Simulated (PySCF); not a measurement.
# Atomic calculation for Cl³⁺

- system: Cl³⁺, configuration 1s2 2s2 2p6 3s2 3p2, multiplicity 3.
- method: unrestricted TPSS, aug-cc-pVQZ-DK, spin-free X2C-1e, Gaussian nucleus (PySCF)

**Summary**

- outcome: converged
- total energy: −458.787469 hartree
- ⟨S²⟩: 2.004
- ⟨L²⟩: 2.01
- SCF iterations: 6
- hardware: 1 CPU thread, shared host
- CPU time: 1.3 s (integrals apart)

**The input**
```python
from pyscf import gto, scf, dft, mp, cc
import basis_set_exchange as bse
mol = gto.M(atom="Cl 0 0 0", charge=3, spin=2, symmetry="D2h",
            basis=gto.basis.parse(bse.get_basis("aug-cc-pVQZ-DK", elements=["Cl"], fmt="nwchem")),
            nucmod="G")
mf = dft.UKS(mol, xc="TPSS").sfx2c1e()
mf.irrep_nelec = {'Ag': (3, 3), 'B1u': (2, 1), 'B2u': (2, 1), 'B3u': (1, 1)}
mf.kernel()
```

The script is an equivalent of what the driver set up; the driver started from orbitals of its own, so the log can be shorter than this script's would be, and it computed the properties (radii, ⟨L²⟩, response) afterwards. It held the occupations shell by shell, which the script's counts by irreducible representation don't always enforce.

**Output (extracts)**
```
damping factor = 0
level_shift factor = 0
DIIS = <class 'pyscf.scf.diis.CDIIS'>
diis_start_cycle = 1
diis_space = 10
diis_damp = 0
SCF conv_tol = 1e-09
SCF conv_tol_grad = None
number electrons alpha = 8  beta = 6
XC functionals = TPSS
    J. Tao, J. P. Perdew, V. N. Staroverov, and G. E. Scuseria.,  Phys. Rev. Lett. 91, 146401 (2003)
    J. P. Perdew, J. Tao, V. N. Staroverov, and G. E. Scuseria.,  J. Chem. Phys. 120, 6898 (2004)
    J. Tao, J. P. Perdew, V. N. Staroverov, and G. E. Scuseria.,  Phys. Rev. Lett. 91, 146401 (2003)
    J. P. Perdew, J. Tao, V. N. Staroverov, and G. E. Scuseria.,  J. Chem. Phys. 120, 6898 (2004)
cycle= 1 E= -458.787352558061  delta_E= -0.00543  |g|= 0.0264  |ddm|= 0.387
cycle= 2 E= -458.787463166863  delta_E= -0.000111  |g|= 0.00628  |ddm|= 0.104
cycle= 3 E= -458.787468486859  delta_E= -5.32e-06  |g|= 0.00082  |ddm|= 0.0242
cycle= 4 E= -458.787468804307  delta_E= -3.17e-07  |g|= 8.36e-05  |ddm|= 0.00256
cycle= 5 E= -458.787468805882  delta_E= -1.58e-09  |g|= 9.54e-07  |ddm|= 0.000433
cycle= 6 E= -458.787468805883  delta_E= -9.66e-13  |g|= 3.37e-08  |ddm|= 2.5e-06
converged SCF energy = -458.787468805883  <S^2> = 2.0035744  2S+1 = 3.002382
```

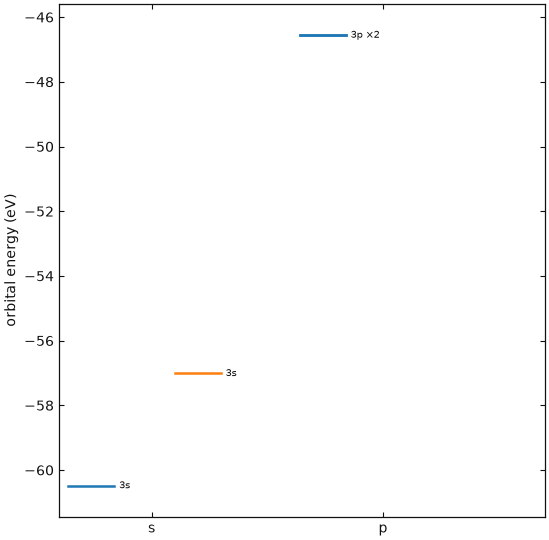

*Orbital energies of the mean field, from the top down to −60.5 eV, by angular momentum, α spin at the left of each column and β at the right; ×n counts the orbitals under one label.*

The highest filled orbital is 3p α at −46.6 eV, the lowest empty one p α at −45.8 eV.

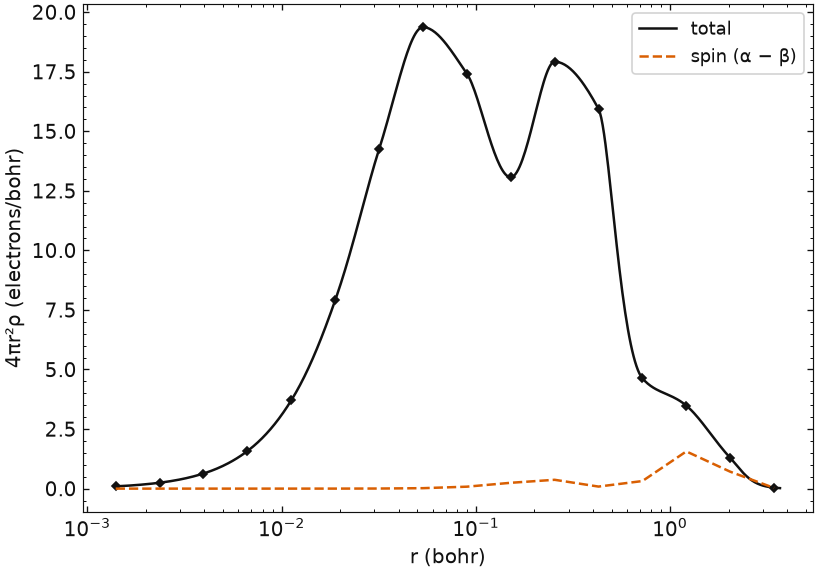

*Spherically averaged radial density 4πr²ρ of the mean field and its spin part; markers are the stored points, which are sparse, and the line is a monotone interpolation between them.*

The largest stored value is 19.4 electrons/bohr at r = 0.053 bohr. Root-mean-square radii of the shells: 1s 0.105, 2p 0.452, 2s 0.482, 3s 1.49, 3p 1.62 bohr.
